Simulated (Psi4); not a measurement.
**Single-point calculation, with input and output: NClO**

The run: single-point calculation of NClO (nitrosyl chloride), SMILES O=NCl. Method and program: M06-L/aug-cc-pVDZ, RKS (Psi4 1.11).

The geometry comes from this level: GFN2-xTB.

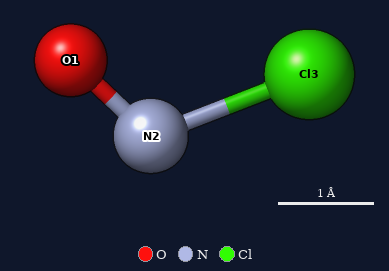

**Figure 1.** The structure as given in the input (ball-and-stick view, seen on its broad side; atoms are numbered from 1 in the order of the input).

Input file (clno.inp)
```
memory 1600 mb

molecule mol {
  0 1
  O      0.995450    -0.326040     0.512650
  N      0.005860    -0.551390    -0.056070
  Cl    -1.001310     0.877440    -0.456580
  symmetry c1
}

set {
  basis                aug-cc-pVDZ
  reference            rks
  puream               true
  scf_type             df
  dft_radial_points    99
  dft_spherical_points 590
  df_basis_scf         def2-universal-jfit
}

energy_value, wavefunction = energy('m06-l', return_wfn=True)
```

Hardware: 1 thread of Intel Xeon @ 2.50GHz (Skylake/Cascade Lake), 64 GiB of memory available, shared host.

Command:
```bash
psi4 clno.inp clno.out -n 1
```

Output
```
Psi4 1.11 release

   => Loading Basis Set <=

    Name: AUG-CC-PVDZ
    Role: ORBITAL
    Keyword: BASIS

         ---------------------------------------------------------
                                   SCF
                              RKS Reference
                        1 Threads,   1525 MiB Core
         ---------------------------------------------------------

  ==> Geometry <==

    Molecular point group: c1
    Full point group: Cs

    Geometry (in Angstrom), charge = 0, multiplicity = 1:

       Center              X                  Y                   Z               Mass
    ------------   -----------------  -----------------  -----------------  -----------------
         O            1.439105895729    -0.601862682423     0.000000000000    15.994914619570
         N            0.297931049191    -0.828210641612     0.000000000000    14.003074004430
         CL          -0.777558437734     0.606946911207    -0.000000000000    34.968852682000

  Running in c1 symmetry.

  Rotational constants: A =      3.09564  B =      0.21517  C =      0.20118 [cm^-1]
  Rotational constants: A =  92804.97898  B =   6450.56842  C =   6031.34920 [MHz]
  Nuclear repulsion =   89.088564070868415

  Charge       = 0
  Multiplicity = 1
  Electrons    = 32
  Nalpha       = 16
  Nbeta        = 16

  ==> Algorithm <==

  SCF Algorithm Type is DF.
  DIIS enabled.
  MOM disabled.
  Fractional occupation disabled.
  Guess Type is SAD.
  Energy threshold   = 1.00e-06
  Density threshold  = 1.00e-06
  Integral threshold = 1.00e-12

  ==> Primary Basis <==

  Basis Set: AUG-CC-PVDZ
    Blend: AUG-CC-PVDZ
    Number of shells: 29
    Number of basis functions: 73
    Number of Cartesian functions: 79
    Spherical Harmonics?: true
    Max angular momentum: 2

  ==> DFT Potential <==

   => LibXC <=

    Version 7.1.2

   => Composite Functional: M06-L <=

    M06-L Meta-GGA XC Functional

    Deriv               =              1
    GGA                 =           TRUE
    Meta                =           TRUE

    Exchange Hybrid     =          FALSE
    MP2 Hybrid          =          FALSE

   => Exchange Functionals <=

    1.0000   XC_MGGA_X_M06_L

   => Correlation Functionals <=

    1.0000   XC_MGGA_C_M06_L

   => LibXC Density Thresholds  <==

    XC_MGGA_C_M06_L:  1.00E-12
    XC_MGGA_X_M06_L:  1.00E-15

   => Molecular Quadrature <=

    Radial Scheme          =       TREUTLER
    Pruning Scheme         =           NONE
    Nuclear Scheme         =       TREUTLER

    Blocking Scheme        =         OCTREE
    BS radius alpha        =              1
    Pruning alpha          =              1
    Radial Points          =             99
    Spherical Points       =            590
    Total Points           =         170952
    Total Blocks           =           1338
    Max Points             =            256
    Max Functions          =             73
    Weights Tolerance      =       1.00E-15

   => Loading Basis Set <=

    Name: DEF2-UNIVERSAL-JFIT
    Role: JKFIT
    Keyword: DF_BASIS_SCF

  ==> Integral Setup <==

  DFHelper Memory: AOs need 0.007 GiB; user supplied 0.276 GiB.
  SCF_SUBTYPE=INCORE selected. In-core MEM_DF algorithm will be used.
  Using in-core AOs.

  ==> MemDFJK: Density-Fitted J/K Matrices <==

    J tasked:                   Yes
    K tasked:                    No
    wK tasked:                   No
    Memory [MiB]:               282
    Algorithm:                 Core
    Schwarz Cutoff:           1E-12
    Mask sparsity (%):       0.0000
    Fitting Condition:        1E-10

   => Auxiliary Basis Set <=

  Basis Set: DEF2-UNIVERSAL-JFIT
    Blend: DEF2-UNIVERSAL-JFIT
    Number of shells: 47
    Number of basis functions: 149
    Number of Cartesian functions: 185
    Spherical Harmonics?: true
    Max angular momentum: 4

  Cached 100.0% of DFT collocation blocks in 0.842 [GiB].

  Minimum eigenvalue in the overlap matrix is 7.7208726746E-04.
  Reciprocal condition number of the overlap matrix is 1.4578521646E-04.
    Using symmetric orthogonalization.

  ==> Pre-Iterations <==

  SCF Guess: Superposition of Atomic Densities via on-the-fly atomic UHF (no occupation information).

   -------------------------
    Irrep   Nso     Nmo
   -------------------------
     A         73      73
   -------------------------
    Total      73      73
   -------------------------

  ==> Iterations <==

                           Total Energy        Delta E     RMS |[F,P]|

   @DF-RKS iter SAD:  -589.83803228595184   -5.89838e+02   0.00000e+00
   @DF-RKS iter   1:  -590.04841729292218   -2.10385e-01   5.00617e-03 DIIS/ADIIS
   @DF-RKS iter   2:  -589.78531822416619    2.63099e-01   1.15507e-02 DIIS/ADIIS
   @DF-RKS iter   3:  -590.07664522048003   -2.91327e-01   3.17172e-03 DIIS/ADIIS
   @DF-RKS iter   4:  -590.10255355508798   -2.59083e-02   4.76140e-04 DIIS/ADIIS
   @DF-RKS iter   5:  -590.10201747163057    5.36083e-04   5.69106e-04 DIIS/ADIIS
   @DF-RKS iter   6:  -590.10309476286147   -1.07729e-03   6.29799e-05 DIIS
   @DF-RKS iter   7:  -590.10310477986604   -1.00170e-05   1.17170e-05 DIIS
   @DF-RKS iter   8:  -590.10310512820013   -3.48334e-07   1.86547e-06 DIIS
   @DF-RKS iter   9:  -590.10310513851186   -1.03117e-08   3.54030e-07 DIIS
  Energy and wave function converged.

  ==> Post-Iterations <==

   Electrons on quadrature grid:
      Ntotal   =   31.9999999591 ; deviation = -4.090e-08

    Orbital Energies [Eh]
    ---------------------

    Doubly Occupied:

       1A   -101.213823     2A    -19.125075     3A    -14.397414
       4A     -9.436322     5A     -7.143449     6A     -7.135253
       7A     -7.132596     8A     -1.235932     9A     -0.851044
      10A     -0.667164    11A     -0.525552    12A     -0.507540
      13A     -0.487707    14A     -0.324150    15A     -0.307341
      16A     -0.273668

    Virtual:

      17A     -0.168218    18A     -0.077794    19A      0.029805
      20A      0.052389    21A      0.066971    22A      0.071145
      23A      0.101042    24A      0.111258    25A      0.116361
      26A      0.146651    27A      0.154754    28A      0.185411
      29A      0.226939    30A      0.265622    31A      0.292757
      32A      0.295849    33A      0.325876    34A      0.369944
      35A      0.416577    36A      0.463098    37A      0.568225
      38A      0.587438    39A      0.660796    40A      0.666528
      41A      0.678062    42A      0.701580    43A      0.734378
      44A      0.757094    45A      0.813498    46A      0.839760
      47A      0.914015    48A      0.914966    49A      0.956527
      50A      0.991123    51A      1.032716    52A      1.101687
      53A      1.121914    54A      1.126104    55A      1.156198
      56A      1.172069    57A      1.213812    58A      1.260250
      59A      1.420942    60A      1.608418    61A      1.745798
      62A      2.063861    63A      2.131151    64A      2.158870
      65A      2.162779    66A      2.249028    67A      2.514277
      68A      3.104452    69A      3.173886    70A      3.216329
      71A      3.434078    72A      3.465804    73A      3.646299

    Final Occupation by Irrep:
              A
    DOCC [    16 ]
    NA   [    16 ]
    NB   [    16 ]

  @DF-RKS Final Energy:  -590.10310513851186

   => Energetics <=

    Nuclear Repulsion Energy =             89.0885640708684150
    One-Electron Energy =                -989.1858357007733957
    Two-Electron Energy =                 353.5918835940638587
    DFT Exchange-Correlation Energy =     -43.5977171026706287
    Empirical Dispersion Energy =           0.0000000000000000
    VV10 Nonlocal Energy =                  0.0000000000000000
    Total Energy =                       -590.1031051385118644

Computation Completed

Properties will be evaluated at   0.000000,   0.000000,   0.000000 [a0]

Properties computed using the SCF density matrix

 Multipole Moments:

 ------------------------------------------------------------------------------------
     Multipole            Electronic (a.u.)      Nuclear  (a.u.)        Total (a.u.)
 ------------------------------------------------------------------------------------

 L = 1.  Multiply by 2.5417464519 to convert [e a0] to [Debye]
 Dipole X            :         -0.5356136            0.7178523            0.1822386
 Dipole Y            :          0.4011506           -0.5561057           -0.1549551
 Dipole Z            :         -0.0000000            0.0000000           -0.0000000
 Magnitude           :                                                    0.2392112

 ------------------------------------------------------------------------------------

	total time  =         14 seconds =       0.23 minutes

    Psi4 run time: 0:00:14.14
```

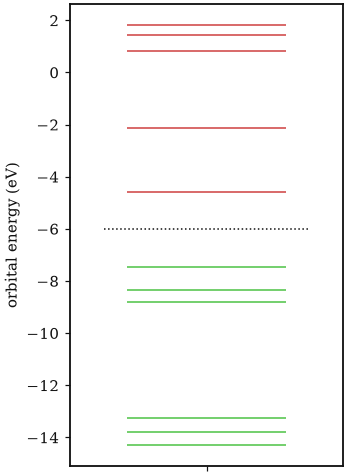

**Figure 2.** Orbital energies near the frontier; the dotted line parts filled from empty levels, and levels within 0.02 eV of each other stand side by side. Highest filled −7.45 eV, lowest empty −4.58 eV, 2.87 eV apart.

Key numbers

| quantity | value |
| --- | --- |
| outcome | converged |
| total energy | −590.103105 hartree |
| basis functions | 73 |
| HOMO | −7.45 eV |
| LUMO | −4.58 eV |
| dipole moment | 0.61 D |
| wall time | 16 s |
| peak memory | 1.1 GiB |
